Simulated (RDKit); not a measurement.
# C3H4F2 (cis-1,2-difluorocyclopropane): levels of theory compared

We compute a comparison of 3 runs (MMFF94, UFF, extended Hückel) of C3H4F2 (cis-1,2-difluorocyclopropane). The job is set up through a Python script.

The calculation is run with RDKit 2026.09.1.

1 further run of the same task is left out (set aside as unsound or not needed).

## Step 1: The system as given

C3H4F2 has 9 atoms, charge 0, and is taken as a singlet. As SMILES, `FC1CC1F`. The coordinates come from a PBE0-D4/def2-TZVP relaxation.

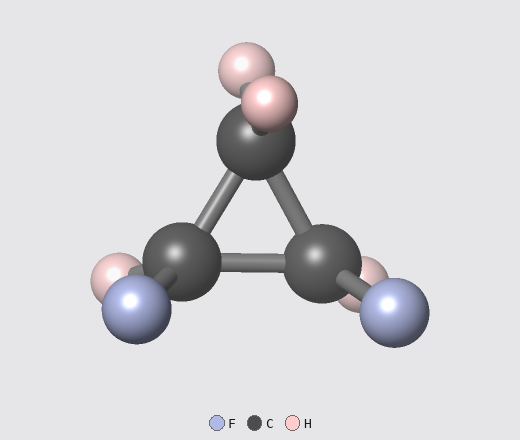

Viewed from a chosen angle; fluorine light blue, carbon dark grey, hydrogen pink.

## Step 2: A single-point energy at MMFF94 (run 1)

mol.sdf reads:

```

     RDKit          3D

  9  9  0  0  0  0  0  0  0  0999 V2000
   -0.1696    1.6080   -1.0126 F   0  0  0  0  0  0  0  0  0  0  0  0
    0.2168    0.8255    0.0254 C   0  0  2  0  0  0  0  0  0  0  0  0
    0.5805   -0.5911   -0.2840 C   0  0  0  0  0  0  0  0  0  0  0  0
   -0.6960   -0.2797    0.4289 C   0  0  2  0  0  0  0  0  0  0  0  0
   -1.8489   -0.4251   -0.2703 F   0  0  0  0  0  0  0  0  0  0  0  0
    0.7554    1.3853    0.7819 H   0  0  0  0  0  0  0  0  0  0  0  0
    1.3944   -1.0702    0.2450 H   0  0  0  0  0  0  0  0  0  0  0  0
    0.4617   -0.8725   -1.3238 H   0  0  0  0  0  0  0  0  0  0  0  0
   -0.8202   -0.5224    1.4784 H   0  0  0  0  0  0  0  0  0  0  0  0
  2  1  1  0
  3  2  1  0
  4  3  1  0
  4  2  1  0
  5  4  1  0
  2  6  1  1
  7  3  1  0
  8  3  1  0
  4  9  1  1
M  END
$$$$
```

run.py reads:

```python
import json
import numpy as np
from rdkit import Chem
from rdkit.Chem import AllChem

molecule = Chem.MolFromMolFile("mol.sdf", removeHs=False)
symbols = [a.GetSymbol() for a in molecule.GetAtoms()]
start = molecule.GetConformer().GetPositions().copy()

props = AllChem.MMFFGetMoleculeProperties(molecule, mmffVariant="MMFF94")
ff = AllChem.MMFFGetMoleculeForceField(molecule, props)
e = ff.CalcEnergy()
g = np.array(ff.CalcGrad()).reshape(-1, 3)
print(f"MMFF94 energy {e:.5f} kcal/mol, gradient norm {np.linalg.norm(g):.4f} kcal/mol/angstrom")
print("atom  type  charge   gradient")
for i, a in enumerate(symbols):
    print(f"{a:<2}{i + 1:<3} {props.GetMMFFAtomType(i):4d} {props.GetMMFFPartialCharge(i):8.4f}  " + " ".join(f"{c:9.4f}" for c in g[i]))
names = ["Bond", "Angle", "StretchBend", "Oop", "Torsion", "VdW", "Ele"]
terms = []
for name in names:
    for other in names:
        getattr(props, f"SetMMFF{other}Term")(other == name)
    terms.append(AllChem.MMFFGetMoleculeForceField(molecule, props).CalcEnergy())
    print(f"{name:<12} {terms[-1]:11.5f} kcal/mol")
json.dump(dict(symbols=symbols, start=start.tolist(), energy=e, gradient=g.tolist(), charges_other=[props.GetMMFFPartialCharge(i) for i in range(len(symbols))], atom_types=[str(props.GetMMFFAtomType(i)) for i in range(len(symbols))], energy_term_names=names, energy_terms=terms), open("results.json", "w"))
```

On the command line:

```sh
$ python run.py
```

What it wrote:

```text
MMFF94 energy 4.78368 kcal/mol, gradient norm 51.7838 kcal/mol/angstrom
atom  type  charge   gradient
F 1     11  -0.2317     4.2982  -15.2642   16.5737
C 2     22   0.1317    -9.5683    9.3660  -23.0163
C 3     22  -0.2000     3.5116    0.3892    9.0614
C 4     22   0.1317   -18.4858   -1.5018  -19.0383
F 5     11  -0.2317    20.4195    4.3028    9.4042
H 6      5   0.1000     2.0061    2.1508    3.5692
H 7      5   0.1000     3.4720   -3.5070   -1.7489
H 8      5   0.1000    -5.3825    4.6743    0.6120
H 9      5   0.1000    -0.2708   -0.6101    4.5831
Bond             0.92240 kcal/mol
Angle            1.36297 kcal/mol
StretchBend     -0.34774 kcal/mol
Oop              0.00000 kcal/mol
Torsion          4.92113 kcal/mol
VdW             -0.09241 kcal/mol
Ele             -1.98266 kcal/mol
```

Run time: 0.24 s. Hardware: 1 thread of Intel Xeon Platinum 8259CL at 2.50GHz (Skylake/Cascade Lake), shared host.

## Step 3: A single-point energy at UFF (run 2)

mol.sdf is that of step 2.

run.py reads:

```python
import json
import numpy as np
from rdkit import Chem
from rdkit.Chem import AllChem

molecule = Chem.MolFromMolFile("mol.sdf", removeHs=False)
symbols = [a.GetSymbol() for a in molecule.GetAtoms()]
start = molecule.GetConformer().GetPositions().copy()

ff = AllChem.UFFGetMoleculeForceField(molecule)
e = ff.CalcEnergy()
g = np.array(ff.CalcGrad()).reshape(-1, 3)
print(f"UFF energy {e:.5f} kcal/mol, gradient norm {np.linalg.norm(g):.4f} kcal/mol/angstrom")
json.dump(dict(symbols=symbols, start=start.tolist(), energy=e, gradient=g.tolist()), open("results.json", "w"))
```

On the command line:

```sh
$ python run.py
```

What it wrote:

```text
UFF energy 279.90156 kcal/mol, gradient norm 113.9229 kcal/mol/angstrom
```

It took 0.26 s on 1 thread of Intel Xeon Platinum 8259CL at 2.50GHz (Skylake/Cascade Lake), shared host.

## Step 4: The charge distribution at extended Hückel (run 3)

mol.xyz reads:

```xyz
9

F     -0.169600     1.608000    -1.012600
C      0.216800     0.825500     0.025400
C      0.580500    -0.591100    -0.284000
C     -0.696000    -0.279700     0.428900
F     -1.848900    -0.425100    -0.270300
H      0.755400     1.385300     0.781900
H      1.394400    -1.070200     0.245000
H      0.461700    -0.872500    -1.323800
H     -0.820200    -0.522400     1.478400
```

ff.py reads:

```python
import json
import numpy as np
from rdkit import Chem
from rdkit.Chem import AllChem
from rdkit.Chem import rdDetermineBonds
from rdkit.Chem import rdEHTTools

m = Chem.MolFromXYZFile("mol.xyz")
symbols = [a.GetSymbol() for a in m.GetAtoms()]
start = m.GetConformer().GetPositions().copy()

ok, res = rdEHTTools.RunMol(m, keepOverlapAndHamiltonianMatrices=True)
if not ok:
    raise RuntimeError("the extended Hueckel run failed")
eps = np.array(res.GetOrbitalEnergies())
nel = res.numElectrons
homo = (nel + 1) // 2 - 1
print(f"{res.numOrbitals} orbitals, {nel} valence electrons, sum of one-electron energies {res.totalEnergy:.4f} eV")
for i in range(max(0, homo - 8), min(len(eps), homo + 4)):
    print(f"{i + 1:4d} {eps[i]:10.4f} eV", "(HOMO)" if i == homo else "(LUMO)" if i == homo + 1 else "")
q = np.array(res.GetAtomicCharges())
print("Mulliken charges:", " ".join(f"{a}{i + 1}={c:+.3f}" for i, (a, c) in enumerate(zip(symbols, q))))
op = res.GetReducedOverlapPopulationMatrix()
pairs = [(k, i, op[i * (i + 1) // 2 + k]) for i in range(len(symbols)) for k in range(i) if abs(op[i * (i + 1) // 2 + k]) > 0.1]
print("reduced overlap populations above 0.1")
for k, i, p in pairs:
    print(f"  {symbols[k]}{k + 1}-{symbols[i]}{i + 1} {p:7.3f}")
json.dump(dict(symbols=symbols, start=start.tolist(), energy=res.totalEnergy * 23.060548, homo=eps[homo], lumo=eps[homo + 1] if homo + 1 < len(eps) else None, orbital_energies=eps.round(4).tolist(), charges_mulliken=q.tolist(), bond_orders=[[k + 1, i + 1, round(p, 4)] for k, i, p in pairs], nel=nel), open("results.json", "w"))
```

On the command line:

```sh
$ python ff.py
```

What it wrote:

```text
24 orbitals, 30 valence electrons, sum of one-electron energies -631.6661 eV
   7   -18.3431 eV
   8   -18.2946 eV
   9   -18.1712 eV
  10   -17.9513 eV
  11   -17.1106 eV
  12   -15.6991 eV
  13   -14.9645 eV
  14   -13.0596 eV
  15   -12.6252 eV (HOMO)
  16    -2.9578 eV (LUMO)
  17     2.6669 eV
  18     7.7422 eV
Mulliken charges: F1=-0.580 C2=+0.590 C3=-0.110 C4=+0.590 F5=-0.580 H6=+0.014 H7=+0.030 H8=+0.031 H9=+0.014
reduced overlap populations above 0.1
  F1-C2   0.476
  C2-C3   0.664
  C2-C4   0.703
  C3-C4   0.664
  C4-F5   0.476
  C2-H6   0.804
  C3-H7   0.798
  C3-H8   0.794
  C4-H9   0.804
```

Run time: 0.24 s. Hardware: 1 thread of Intel Xeon Platinum 8259CL at 2.50GHz (Skylake/Cascade Lake), shared host.

Atomic charges (e):

| atom | Mulliken |
| --- | --- |
| F1 | -0.580 |
| C2 | +0.590 |
| C3 | -0.110 |
| C4 | +0.590 |
| F5 | -0.580 |
| H6 | +0.014 |
| H7 | +0.030 |
| H8 | +0.031 |
| H9 | +0.014 |

## Step 5: The series

| run | level | task | energy (Eh) | largest force (eV/Å) | wall time |
| --- | --- | --- | --- | --- | --- |
| 1 | MMFF94 | energy | 0.007623 | 1.155 | 0.24 s |
| 2 | UFF | energy | 0.446052 | 2.264 | 0.26 s |
| 3 | extended Hückel | properties | -23.213299 | – | 0.24 s |

## Step 6: Summary of results

| quantity | value |
| --- | --- |
| run 3: sum of orbital energies | -23.21330 Eh |
| run 3: HOMO energy | -12.63 eV |
| run 3: LUMO energy | -2.96 eV |
| run 3: HOMO–LUMO gap | 9.67 eV |

Force-field and semi-empirical energies have zeros of their own, so their totals don't compare. All runs together took 0.74 s, the longest 0.26 s.
